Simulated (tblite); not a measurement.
**Geometry relaxation, with input and output: C5H9AlFN (part 1 of 2)**

The run: geometry relaxation of C5H9AlFN. Method and program: GFN2-xTB geometry optimisation, gas phase (tblite 0.8.0).

It belongs to a series of runs on one base structure; here: constitutional isomer.

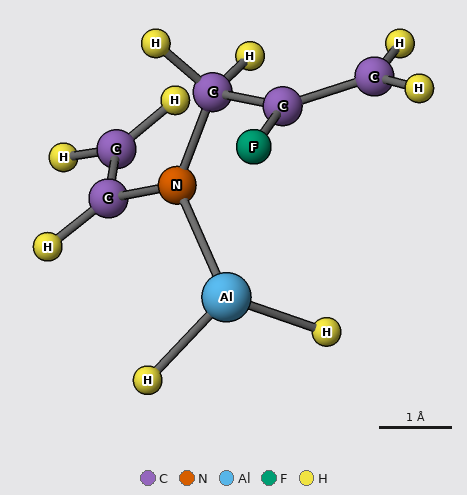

Fig. 1: The starting structure (ball-and-stick view, seen at a tilt). Sticks mark near contacts. Bond lengths as drawn: Al–H 1.60 to 1.61 Å, Al–N 1.94 Å, C–C 1.32 to 1.50 Å, C–F 1.36 Å, C–H 1.07 to 1.11 Å and C–N 1.43 to 1.45 Å.

Summary:

| quantity | value |
| --- | --- |
| outcome | converged |
| total energy | −653.3473 eV |
| hardware | 1 CPU thread, shared host |
| wall time | 1.1 s |
| peak memory | 0.18 GiB |

The input:
```
{"job": {"kind": "relax", "xc": "GFN2-xTB", "basis": "xTB"}, "charge": 0, "multiplicity": 1}
C     -2.291100     0.971700     1.048300
C     -1.974000    -0.128000     0.391900
N     -0.615200    -0.351500    -0.010700
Al    -0.276700    -1.023900    -1.794800
C      0.513800    -0.072400     0.849000
C      1.761000    -0.425600     0.100300
C      2.687400     0.538600    -0.135300
F      1.965200    -1.700400    -0.315100
H     -1.540700     1.715100     1.264700
H     -3.333300     1.159900     1.383000
H     -2.752500    -0.867800     0.197100
H     -1.408100    -2.051100    -2.295300
H      0.061600     0.153900    -2.826900
H      0.496700    -0.647600     1.790100
H      0.559500     1.007000     1.123500
H      3.563700     0.184600    -0.665200
H      2.575600     1.549400     0.184300
```

The first line tells a small driver script what to run in tblite; the rest is the geometry in Å.

Run as:
```bash
OMP_NUM_THREADS=1 python <driver script> task.json out
```

Log:
```
step      E/eV     max force
  0    -651.89926    3.049
  1    -652.16649    2.311
  2    -652.34825    1.143
  3    -652.49569    1.455
  4    -652.59317    0.798
  5    -652.63708    0.724
  6    -652.66463    0.459
  7    -652.68493    0.339
  8    -652.69821    0.290
  9    -652.70903    0.339
 10    -652.72851    0.439
 11    -652.75922    0.564
 12    -652.80388    0.589
 13    -652.85719    0.669
 14    -652.92118    0.583
 15    -652.98032    0.523
 16    -653.01856    0.617
 17    -653.05780    0.593
 18    -653.08372    0.354
 19    -653.09989    0.252
 20    -653.11095    0.283
 21    -653.12018    0.431
 22    -653.13079    0.360
 23    -653.14271    0.228
 24    -653.15154    0.225
 25    -653.15953    0.228
 26    -653.16884    0.223
 27    -653.17786    0.262
 28    -653.18643    0.255
 29    -653.19452    0.190
 30    -653.20325    0.241
 31    -653.21410    0.266
 32    -653.22685    0.270
 33    -653.23846    0.217
 34    -653.24712    0.255
 35    -653.25368    0.270
 36    -653.25945    0.199
 37    -653.26534    0.174
 38    -653.27099    0.222
 39    -653.27559    0.232
 40    -653.27999    0.169
 41    -653.28436    0.163
 42    -653.28871    0.150
 43    -653.29224    0.168
 44    -653.29516    0.128
 45    -653.29692    0.088
 46    -653.29863    0.090
 47    -653.30058    0.124
 48    -653.30280    0.118
 49    -653.30471    0.090
 50    -653.30596    0.100
 51    -653.30689    0.075
 52    -653.30795    0.100
 53    -653.30926    0.101
 54    -653.31054    0.092
 55    -653.31155    0.071
 56    -653.31242    0.077
 57    -653.31355    0.083
 58    -653.31490    0.110
 59    -653.31616    0.101
 60    -653.31706    0.069
 61    -653.31775    0.069
 62    -653.31833    0.071
 63    -653.31887    0.057
 64    -653.31932    0.061
 65    -653.31973    0.069
 66    -653.32014    0.068
 67    -653.32056    0.060
 68    -653.32094    0.048
 69    -653.32125    0.047
 70    -653.32153    0.043
 71    -653.32179    0.041
 72    -653.32209    0.056
 73    -653.32245    0.045
 74    -653.32281    0.048
 75    -653.32314    0.048
 76    -653.32343    0.040
 77    -653.32375    0.051
 78    -653.32414    0.055
 79    -653.32458    0.048
 80    -653.32496    0.043
 81    -653.32534    0.047
 82    -653.32584    0.066
 83    -653.32654    0.079
 84    -653.32730    0.065
 85    -653.32789    0.051
 86    -653.32830    0.049
 87    -653.32872    0.052
 88    -653.32927    0.057
 89    -653.32994    0.062
 90    -653.33059    0.059
 91    -653.33123    0.062
 92    -653.33190    0.072
 93    -653.33271    0.074
 94    -653.33341    0.079
 95    -653.33410    0.091
 96    -653.33488    0.096
 97    -653.33612    0.099
 98    -653.33757    0.122
 99    -653.33902    0.109
100    -653.33974    0.099
101    -653.34061    0.058
102    -653.34119    0.067
103    -653.34164    0.045
104    -653.34190    0.036
105    -653.34211    0.056
106    -653.34229    0.046
107    -653.34247    0.033
108    -653.34263    0.024
109    -653.34273    0.027
110    -653.34285    0.028
111    -653.34296    0.036
112    -653.34306    0.030
113    -653.34316    0.024
114    -653.34329    0.026
115    -653.34343    0.028
116    -653.34363    0.042
117    -653.34393    0.046
118    -653.34427    0.041
119    -653.34455    0.034
120    -653.34471    0.025
121    -653.34479    0.021
122    -653.34485    0.018
123    -653.34492    0.022
124    -653.34501    0.029
125    -653.34511    0.025
126    -653.34522    0.020
127    -653.34531    0.019
128    -653.34540    0.020
129    -653.34550    0.020
130    -653.34560    0.028
131    -653.34569    0.028
132    -653.34576    0.023
133    -653.34583    0.020
134    -653.34592    0.020
135    -653.34600    0.021
136    -653.34606    0.014
137    -653.34610    0.014
138    -653.34615    0.014
139    -653.34621    0.017
140    -653.34626    0.015
141    -653.34632    0.017
142    -653.34636    0.022
143    -653.34640    0.021
144    -653.34647    0.020
145    -653.34656    0.018
146    -653.34665    0.018
147    -653.34672    0.019
148    -653.34678    0.016
149    -653.34684    0.015
150    -653.34690    0.017
151    -653.34695    0.019
152    -653.34699    0.019
153    -653.34702    0.015
154    -653.34707    0.017
155    -653.34712    0.021
156    -653.34718    0.021
157    -653.34724    0.029
158    -653.34729    0.016
159    -653.34732    0.013
160    -653.34734    0.009
```

Trajectory as extended XYZ (Å, eV, eV/Å), 13 of the 161 frames kept, from step=0 to step=160:
```
17
Properties=species:S:1:pos:R:3:forces:R:3 step=0 energy=-651.89926
C    -2.2911    0.9717    1.0483   -1.1270   0.4410   0.5940
C    -1.9740   -0.1280    0.3919    1.3950   0.0690   0.1920
N    -0.6152   -0.3515   -0.0107   -0.8140  -1.6920  -1.7870
Al   -0.2767   -1.0239   -1.7948   -1.6050   1.1540   1.1220
C     0.5138   -0.0724    0.8490   -0.3800   0.1990   0.4310
C     1.7610   -0.4256    0.1003    1.0780   2.8440   0.2110
C     2.6874    0.5386   -0.1353   -0.6100  -2.4830  -0.3310
F     1.9652   -1.7004   -0.3151   -0.6200   0.0710  -0.2240
H    -1.5407    1.7151    1.2647   -0.2500   0.0610   0.1000
H    -3.3333    1.1599    1.3830    1.0390  -0.0770  -0.2890
H    -2.7525   -0.8678    0.1971    0.6280   0.0250  -0.3850
H    -1.4081   -2.0511   -2.2953    0.8470   0.0030   0.1580
H     0.0616    0.1539   -2.8269    0.4030  -0.6100   0.2770
H     0.4967   -0.6476    1.7901   -0.2580  -0.0500  -0.0050
H     0.5595    1.0070    1.1235    0.1370  -0.5150  -0.1090
H     3.5637    0.1846   -0.6652    0.1050   0.5540   0.0770
H     2.5756    1.5494    0.1843    0.0310   0.0060  -0.0310
17
Properties=species:S:1:pos:R:3:forces:R:3 step=13 energy=-652.85719
C    -2.2737    0.9725    1.1424   -0.1160   0.0760   0.1150
C    -1.9064   -0.0758    0.4220   -0.2130   0.1420  -0.3090
N    -0.6396   -0.4160   -0.0143    0.0020  -0.3160   0.2740
Al   -0.3868   -1.0394   -1.7151    0.3250   0.0430  -0.2080
C     0.4503   -0.0218    0.8593    0.3830  -0.0460   0.0240
C     1.6916   -0.2918    0.0693    0.1220   0.3650  -0.3370
C     2.7275    0.4893   -0.1741   -0.0420  -0.0900   0.0180
F     1.5709   -1.5258   -0.5859    0.0160   0.4380   0.0510
H    -1.5813    1.7135    1.4989   -0.0440  -0.0170   0.1450
H    -3.3135    1.1384    1.3444   -0.0440   0.0490   0.1220
H    -2.6479   -0.7494    0.0234   -0.3400  -0.0940  -0.1390
H    -1.2097   -2.2820   -2.2466    0.3430   0.3400   0.2120
H     0.3041    0.0162   -2.7299   -0.2540  -0.5070   0.3550
H     0.5057   -0.6484    1.7831   -0.2960   0.2450  -0.3300
H     0.3418    1.0343    1.1575    0.4270  -0.3040  -0.1130
H     3.5821    0.2101   -0.7657   -0.1690  -0.2260  -0.1250
H     2.7778    1.4882    0.2203   -0.1010  -0.0970   0.2460
17
Properties=species:S:1:pos:R:3:forces:R:3 step=27 energy=-653.17786
C    -2.3558    0.9491    1.2430    0.1020  -0.0490  -0.0600
C    -1.9929    0.0060    0.3770    0.0680   0.0660  -0.0890
N    -0.7152   -0.3952   -0.0057    0.0180   0.1510   0.0960
Al   -0.2851   -1.0938   -1.6566   -0.0080  -0.1240   0.0920
C     0.4340    0.0145    0.8052   -0.0780   0.0560   0.0190
C     1.6449   -0.2192   -0.0330   -0.0090  -0.0010   0.0600
C     2.7476    0.4789   -0.1871   -0.0340  -0.0920  -0.0270
F     1.4833   -1.3699   -0.8086   -0.0600  -0.0490  -0.0020
H    -1.6303    1.5449    1.7735   -0.1180  -0.0510   0.0910
H    -3.3970    1.1888    1.4044    0.2390  -0.1080  -0.0060
H    -2.7506   -0.5430   -0.1791    0.0420   0.0550  -0.0010
H    -0.9061   -2.4471   -2.0531    0.0880   0.0380   0.0380
H     0.3641   -0.1324   -2.6869   -0.1160   0.0640  -0.1230
H     0.4981   -0.5832    1.7340   -0.0980   0.0930  -0.1180
H     0.4131    1.0768    1.0764   -0.0680  -0.0580   0.0260
H     3.4844    0.1818   -0.9081    0.1340  -0.0720  -0.0200
H     2.9563    1.3549    0.3937   -0.1030   0.0830   0.0240
17
Properties=species:S:1:pos:R:3:forces:R:3 step=40 energy=-653.27999
C    -2.3346    0.8825    1.3395    0.0640  -0.0280  -0.0740
C    -1.9701    0.1418    0.2985   -0.0690  -0.0420  -0.0660
N    -0.7131   -0.2609   -0.1042    0.0190  -0.0930  -0.1120
Al   -0.2731   -1.1309   -1.6700   -0.0530   0.0150   0.0160
C     0.4094    0.0844    0.7507    0.0520   0.0570  -0.0030
C     1.6334   -0.2246   -0.0372    0.0360  -0.0130   0.0380
C     2.7617    0.4344   -0.1704    0.0520   0.0330   0.0310
F     1.4406   -1.3701   -0.8137    0.0680   0.0770   0.0200
H    -1.6406    1.3063    2.0442   -0.0350  -0.0450   0.0240
H    -3.3764    1.1007    1.4816    0.0160   0.0490   0.1040
H    -2.7195   -0.2432   -0.3838   -0.1280   0.0240  -0.0450
H    -0.6056   -2.6199   -1.8580   -0.0800  -0.0230  -0.0400
H     0.1201   -0.1754   -2.8344   -0.0030  -0.0720   0.0120
H     0.3713   -0.4853    1.6904    0.0710  -0.0450   0.0250
H     0.4240    1.1479    0.9984   -0.0310   0.1490   0.0730
H     3.5283    0.0968   -0.8488   -0.0160   0.0570   0.1030
H     2.9373    1.3276    0.4064    0.0360  -0.0990  -0.1070
17
Properties=species:S:1:pos:R:3:forces:R:3 step=53 energy=-653.30926
C    -2.3266    0.8351    1.3611    0.0120  -0.0050  -0.0100
C    -1.9831    0.1770    0.2581    0.0100  -0.0080   0.0150
N    -0.7229   -0.2328   -0.1440   -0.0200   0.0350   0.0480
Al   -0.2995   -1.1778   -1.6656   -0.0010   0.0090  -0.1010
C     0.3962    0.1333    0.7182   -0.0320  -0.0050   0.0290
C     1.6393   -0.1713   -0.0430   -0.0090   0.0250   0.0100
C     2.7939    0.4481   -0.1372   -0.0210  -0.0500   0.0230
F     1.4492   -1.3173   -0.8188    0.0100   0.0080  -0.0420
H    -1.6149    1.1316    2.1116   -0.0350   0.0120   0.0220
H    -3.3543    1.0994    1.5440    0.0920  -0.0340  -0.0190
H    -2.7397   -0.1100   -0.4647   -0.0230  -0.0110  -0.0270
H    -0.6252   -2.6743   -1.8272   -0.0430  -0.0060   0.0500
H     0.0572   -0.2844   -2.8846    0.0110  -0.0220   0.0070
H     0.3776   -0.4525    1.6518    0.0030   0.0350   0.0050
H     0.3728    1.1979    0.9821    0.0350  -0.0240  -0.0290
H     3.5737    0.0696   -0.7719    0.0410  -0.0050  -0.0350
H     2.9993    1.3407    0.4193   -0.0310   0.0480   0.0540
17
Properties=species:S:1:pos:R:3:forces:R:3 step=67 energy=-653.32056
C    -2.3087    0.8028    1.3723   -0.0180  -0.0060  -0.0060
C    -1.9758    0.1869    0.2430    0.0320  -0.0450  -0.0240
N    -0.7183   -0.2190   -0.1680    0.0390   0.0390  -0.0240
Al   -0.3227   -1.1861   -1.6860   -0.0260   0.0010   0.0100
C     0.3982    0.1528    0.6912    0.0020   0.0070  -0.0050
C     1.6478   -0.1590   -0.0578   -0.0030   0.0100  -0.0160
C     2.8097    0.4528   -0.0990    0.0050  -0.0230   0.0320
F     1.4550   -1.2707   -0.8805   -0.0100  -0.0040  -0.0010
H    -1.6017    1.0530    2.1426    0.0190   0.0250   0.0010
H    -3.3308    1.0685    1.5649   -0.0330  -0.0020   0.0040
H    -2.7324   -0.0665   -0.4943   -0.0070   0.0080   0.0280
H    -0.7263   -2.6725   -1.7371    0.0110  -0.0020  -0.0050
H     0.0429   -0.3716   -2.9545   -0.0180  -0.0090   0.0020
H     0.3730   -0.4077    1.6395    0.0100  -0.0090  -0.0130
H     0.3819    1.2232    0.9322   -0.0030  -0.0010   0.0030
H     3.6129    0.1018   -0.7223   -0.0150   0.0030  -0.0020
H     2.9883    1.3234    0.5028    0.0150   0.0090   0.0160
```

Hardware: one thread of Arm Neoverse V1. The machine was shared with other jobs.
